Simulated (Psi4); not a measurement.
Geometry relaxation, with input and output: GeF$_{2}$ (part 1 of 3)

- system: GeF$_{2}$, SMILES [F][Ge][F]
- method: BP86/pcseg-1, RKS (Psi4 1.11)

The geometry comes from this level: GFN2-xTB.

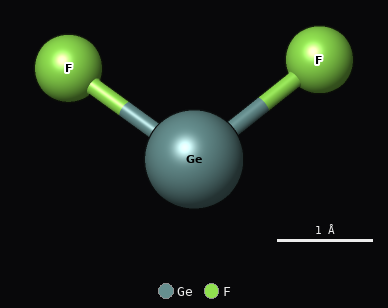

Fig. 1: The input geometry (ball-and-stick view, seen at an oblique angle). Sticks mark near contacts. Bond lengths as drawn: F–Ge 1.80 Å.

### Input (input.dat)
```
memory 1600 mb

molecule {
  0 1
  Ge     0.004500    -0.007920    -0.812340
  F      1.320810    -0.018750     0.415140
  F     -1.325320     0.026670     0.397200
}

set basis pcseg-1
set geom_maxiter 60

result, w = optimize('bp86', return_wfn=True)
print_variables()
```

Run on 1 thread of AMD EPYC (Zen 3), 64 GiB of memory available, shared host.

Launch command:
```bash
psi4 input.dat output.dat -n 1
```

### Output
```
Psi4 1.11 release

gradient() will perform analytic gradient computation.

   => Loading Basis Set <=

    Name: PCSEG-1
    Role: ORBITAL
    Keyword: BASIS

         ---------------------------------------------------------
                                   SCF
                              RKS Reference
                        1 Threads,   1525 MiB Core
         ---------------------------------------------------------

  ==> Geometry <==

    Molecular point group: cs
    Full point group: Cs

    Geometry (in Angstrom), charge = 0, multiplicity = 1:

       Center              X                  Y                   Z               Mass
    ------------   -----------------  -----------------  -----------------  -----------------
         GE          -0.002362505945    -0.413710501978     0.000000000000    73.921177761000
         F           -1.318663732586     0.813826681224     0.000000000000    18.998403162730
         F            1.327856043141     0.795885845474     0.000000000000    18.998403162730

  Running in cs symmetry.

  Rotational constants: A =      0.45234  B =      0.25336  C =      0.16240 [cm^-1]
  Rotational constants: A =  13560.92805  B =   7595.54987  C =   4868.61309 [MHz]
  Nuclear repulsion =  185.635829571028950

  Charge       = 0
  Multiplicity = 1
  Electrons    = 50
  Nalpha       = 25
  Nbeta        = 25

  ==> Algorithm <==

  SCF Algorithm Type is DF.
  DIIS enabled.
  MOM disabled.
  Fractional occupation disabled.
  Guess Type is SAD.
  Energy threshold   = 1.00e-08
  Density threshold  = 1.00e-08
  Integral threshold = 1.00e-12

  ==> Primary Basis <==

  Basis Set: PCSEG-1
    Blend: PCSEG-1
    Number of shells: 23
    Number of basis functions: 55
    Number of Cartesian functions: 59
    Spherical Harmonics?: true
    Max angular momentum: 2

  ==> DFT Potential <==

   => LibXC <=

    Version 7.1.2

   => Composite Functional: BP86 <=

    BP86 GGA Exchange-Correlation Functional

    Deriv               =              1
    GGA                 =           TRUE
    Meta                =          FALSE

    Exchange Hybrid     =          FALSE
    MP2 Hybrid          =          FALSE

   => Exchange Functionals <=

    1.0000     XC_GGA_X_B88

   => Correlation Functionals <=

    1.0000     XC_GGA_C_P86

   => LibXC Density Thresholds  <==

    XC_GGA_C_P86:  1.00E-15
    XC_GGA_X_B88:  1.00E-15

   => Molecular Quadrature <=

    Radial Scheme          =       TREUTLER
    Pruning Scheme         =           NONE
    Nuclear Scheme         =       TREUTLER

    Blocking Scheme        =         OCTREE
    BS radius alpha        =              1
    Pruning alpha          =              1
    Radial Points          =             75
    Spherical Points       =            302
    Total Points           =          65004
    Total Blocks           =            559
    Max Points             =            256
    Max Functions          =             54
    Weights Tolerance      =       1.00E-15

   => Loading Basis Set <=

    Name: (PCSEG-1 AUX)
    Role: JKFIT
    Keyword: DF_BASIS_SCF

  ==> Integral Setup <==

  DFHelper Memory: AOs need 0.011 GiB; user supplied 1.033 GiB.
  SCF_SUBTYPE=INCORE selected. In-core MEM_DF algorithm will be used.
  Using in-core AOs.

  ==> MemDFJK: Density-Fitted J/K Matrices <==

    J tasked:                   Yes
    K tasked:                    No
    wK tasked:                   No
    Memory [MiB]:              1057
    Algorithm:                 Core
    Schwarz Cutoff:           1E-12
    Mask sparsity (%):       0.9917
    Fitting Condition:        1E-10

   => Auxiliary Basis Set <=

  Basis Set: (PCSEG-1 AUX)
    Blend: DEF2-UNIVERSAL-JKFIT
    Number of shells: 110
    Number of basis functions: 420
    Number of Cartesian functions: 557
    Spherical Harmonics?: true
    Max angular momentum: 5

  Cached 100.0% of DFT collocation blocks in 0.084 [GiB].

  Minimum eigenvalue in the overlap matrix is 5.9324473078E-02.
  Reciprocal condition number of the overlap matrix is 2.0052323823E-02.
    Using symmetric orthogonalization.

  ==> Pre-Iterations <==

  SCF Guess: Superposition of Atomic Densities via on-the-fly atomic UHF (no occupation information).

   -------------------------
    Irrep   Nso     Nmo
   -------------------------
     A'        39      39
     A"        16      16
   -------------------------
    Total      55      55
   -------------------------

  ==> Iterations <==

                           Total Energy        Delta E     RMS |[F,P]|

   @DF-RKS iter SAD: -2273.00137246681970   -2.27300e+03   0.00000e+00
   @DF-RKS iter   1: -2276.40550482764775   -3.40413e+00   2.15811e-02 DIIS/ADIIS
   @DF-RKS iter   2: -2276.62743824209701   -2.21933e-01   1.51846e-02 DIIS/ADIIS
   @DF-RKS iter   3: -2276.76698727086114   -1.39549e-01   2.30274e-03 DIIS/ADIIS
   @DF-RKS iter   4: -2276.76623299490757    7.54276e-04   2.49822e-03 DIIS/ADIIS
   @DF-RKS iter   5: -2276.77029034470888   -4.05735e-03   2.26961e-04 DIIS/ADIIS
   @DF-RKS iter   6: -2276.77032698186213   -3.66372e-05   4.64192e-05 DIIS
   @DF-RKS iter   7: -2276.77032806758689   -1.08572e-06   2.35807e-05 DIIS
   @DF-RKS iter   8: -2276.77032842096560   -3.53379e-07   3.34357e-06 DIIS
   @DF-RKS iter   9: -2276.77032843250890   -1.15433e-08   1.06276e-07 DIIS
   @DF-RKS iter  10: -2276.77032843252573   -1.68257e-11   1.67337e-08 DIIS
   @DF-RKS iter  11: -2276.77032843252300    2.72848e-12   1.18651e-09 DIIS
  Energy and wave function converged.

  ==> Post-Iterations <==

   Electrons on quadrature grid:
      Ntotal   =   50.0000188190 ; deviation = 1.882e-05

    Orbital Energies [Eh]
    ---------------------

    Doubly Occupied:

       1Ap  -397.133537     2Ap   -49.182024     1App  -43.822851
       3Ap   -43.821132     4Ap   -43.820262     5Ap   -24.257250
       6Ap   -24.256820     7Ap    -6.025235     2App   -4.266164
       8Ap    -4.261432     9Ap    -4.257800    10Ap    -1.178534
      11Ap    -1.177106     3App   -1.171678     4App   -1.168903
      12Ap    -1.165163    13Ap    -1.059461    14Ap    -1.035761
      15Ap    -0.500627    16Ap    -0.397057     5App   -0.368241
      17Ap    -0.366438     6App   -0.343852    18Ap    -0.329054
      19Ap    -0.293206

    Virtual:

       7App   -0.136749    20Ap    -0.043871    21Ap    -0.011380
      22Ap     0.161820     8App    0.268527     9App    0.281042
      23Ap     0.291026    24Ap     0.305098    10App    0.305378
      25Ap     0.328516    26Ap     0.355272    27Ap     0.451191
      28Ap     1.017030    11App    1.032793    29Ap     1.033198
      12App    1.083290    30Ap     1.113388    31Ap     1.120931
      32Ap     1.893305    33Ap     1.950639    34Ap     2.347369
      13App    2.364490    14App    2.371151    35Ap     2.381230
      36Ap     2.387992    15App    2.410425    16App    2.435043
      37Ap     2.490887    38Ap     2.542160    39Ap     2.621826

    Final Occupation by Irrep:
             Ap   App
    DOCC [    19,    6 ]
    NA   [    19,    6 ]
    NB   [    19,    6 ]

  @DF-RKS Final Energy: -2276.77032843252300

   => Energetics <=

    Nuclear Repulsion Energy =            185.6358295710289497
    One-Electron Energy =               -3542.9633270081421870
    Two-Electron Energy =                1180.7626746271496359
    DFT Exchange-Correlation Energy =    -100.2055056225596985
    Empirical Dispersion Energy =           0.0000000000000000
    VV10 Nonlocal Energy =                  0.0000000000000000
    Total Energy =                      -2276.7703284325230015

Computation Completed

Properties will be evaluated at   0.000000,   0.000000,   0.000000 [a0]

Properties computed using the SCF density matrix

 Multipole Moments:

 ------------------------------------------------------------------------------------
     Multipole            Electronic (a.u.)      Nuclear  (a.u.)        Total (a.u.)
 ------------------------------------------------------------------------------------

 L = 1.  Multiply by 2.5417464519 to convert [e a0] to [Debye]
 Dipole X            :         -0.0174549            0.0134749           -0.0039800
 Dipole Y            :         -3.4514530            2.3596569           -1.0917961
 Dipole Z            :          0.0000000            0.0000000            0.0000000
 Magnitude           :                                                    1.0918033

 ------------------------------------------------------------------------------------

	total time  =          3 seconds =       0.05 minutes

         ------------------------------------------------------------
                                   SCF GRAD
         ------------------------------------------------------------

  ==> Geometry <==

    Molecular point group: cs
    Full point group: Cs

    Geometry (in Angstrom), charge = 0, multiplicity = 1:

       Center              X                  Y                   Z               Mass
    ------------   -----------------  -----------------  -----------------  -----------------
         GE          -0.002362505945    -0.413710501978     0.000000000000    73.921177761000
         F           -1.318663732586     0.813826681224     0.000000000000    18.998403162730
         F            1.327856043141     0.795885845474     0.000000000000    18.998403162730

  Nuclear repulsion =  185.635829571028950

  ==> Basis Set <==

  Basis Set: PCSEG-1
    Blend: PCSEG-1
    Number of shells: 23
    Number of basis functions: 55
    Number of Cartesian functions: 59
    Spherical Harmonics?: true
    Max angular momentum: 2

  ==> DFJKGrad: Density-Fitted SCF Gradients <==

    Gradient:                    1
    J tasked:                  Yes
    K tasked:                   No
    wK tasked:                  No
    Integrals threads:           1
    Memory [MiB]:             1144
    Schwarz Cutoff:          1E-12
    Fitting Condition:       1E-10

   => Auxiliary Basis Set <=

  Basis Set: (PCSEG-1 AUX)
    Blend: DEF2-UNIVERSAL-JKFIT
    Number of shells: 110
    Number of basis functions: 420
    Number of Cartesian functions: 557
    Spherical Harmonics?: true
    Max angular momentum: 5

   => Molecular Quadrature <=

    Radial Scheme          =       TREUTLER
    Pruning Scheme         =           NONE
    Nuclear Scheme         =       TREUTLER

    Blocking Scheme        =         OCTREE
    BS radius alpha        =              1
    Pruning alpha          =              1
    Radial Points          =             75
    Spherical Points       =            302
    Total Points           =          65004
    Total Blocks           =            559
    Max Points             =            256
    Max Functions          =             54
    Weights Tolerance      =       1.00E-15

  -Total Gradient:
     Atom            X                  Y                   Z
    ------   -----------------  -----------------  -----------------
       1        0.000585445926    -0.002790699155     0.000000000000
       2        0.002900443561     0.001327398497     0.000000000000
       3       -0.003493772880     0.000830732499     0.000000000000

	total time  =          0 seconds =       0.00 minutes

    			-----------------------------------------

    			 OPTKING 3.0: for geometry optimizations

    			        with contributions from

    			-----------------------------------------

	                            ===> Fragment 1 <==

	 Z (Atomic Numbers)          Masses                          Geom
	      32.000000            73.921178         -0.00446449 -0.78179954  0.00000000
	       9.000000            18.998403         -2.49191331  1.53790954  0.00000000
	       9.000000            18.998403          2.50928426  1.50400628  0.00000000

	 - Coordinate -           - BOHR/RAD -       - ANG/DEG -
	 R(1,2)           =         3.401243           1.799860
	 R(1,3)           =         3.397623           1.797945
	 B(2,1,3)         =         1.653133          94.717531

	        --- Internal Coordinate Step in ANG or DEG, aJ/ANG or AJ/DEG ---
	-------------------------------------------------------------------------------
	           Coordinate      Previous         Force          Change          New
	           ----------      --------        ------          ------        ------
	               R(1,2)       1.79986        0.00883        0.00217       1.80203
	               R(1,3)       1.79794        0.01553        0.00379       1.80173
	             B(2,1,3)      94.71753        0.00081        2.42015      97.13768
	-------------------------------------------------------------------------------

	                                 ==> Convergence Check <==

	Measures of convergence in internal coordinates in au.

	Criteria marked as inactive (o), active & met (*), and active & unmet ( ).

	----------------------------------------------------------------------------------------------~
	   Step    Total Energy     Delta E     Max Force     RMS Force      Max Disp      RMS Disp   ~
	----------------------------------------------------------------------------------------------~
	  Convergence Criteria     1.00e-06 *    3.00e-04 *             o    1.20e-03 *             o~
	----------------------------------------------------------------------------------------------~
	     1   -2276.77032843   -2.28e+03      1.06e-02      6.24e-03 o    4.22e-02      2.48e-02 o  ~
	----------------------------------------------------------------------------------------------

Next Geometry in Ang
	Fragment 1 (Ang)

	   Ge  -0.0028283625  -0.3962091853   0.0000000000
	    F  -1.3461032817   0.8050029615   0.0000000000
	    F   1.3557614488   0.7872082485   0.0000000000

    Structure for next step:
    Molecular point group: cs
    Full point group: Cs

    Geometry (in Angstrom), charge = 0, multiplicity = 1:

    GE          -0.002599747456    -0.404797803831     0.000000000000
    F           -1.345874666623     0.796414342991     0.000000000000
    F            1.355990063807     0.778619630022     0.000000000000

gradient() will perform analytic gradient computation.

  ==> Geometry <==

    Molecular point group: cs
    Full point group: Cs

    Geometry (in Angstrom), charge = 0, multiplicity = 1:

       Center              X                  Y                   Z               Mass
    ------------   -----------------  -----------------  -----------------  -----------------
         GE          -0.002599747456    -0.404797803831     0.000000000000    73.921177761000
         F           -1.345874666623     0.796414342991     0.000000000000    18.998403162730
         F            1.355990063807     0.778619630022     0.000000000000    18.998403162730

  Running in cs symmetry.

  Rotational constants: A =      0.47248  B =      0.24309  C =      0.16051 [cm^-1]
  Rotational constants: A =  14164.50343  B =   7287.59184  C =   4811.88986 [MHz]
  Nuclear repulsion =  185.024070496353261

  Charge       = 0
  Multiplicity = 1
  Electrons    = 50
  Nalpha       = 25
  Nbeta        = 25

  ==> Algorithm <==
```

Timing: the Psi4 run behind this (3 atoms in its input) took 13 s of wall time on one thread of AMD EPYC 7R43 (Zen 3). The machine was shared with other jobs, which can slow a run.
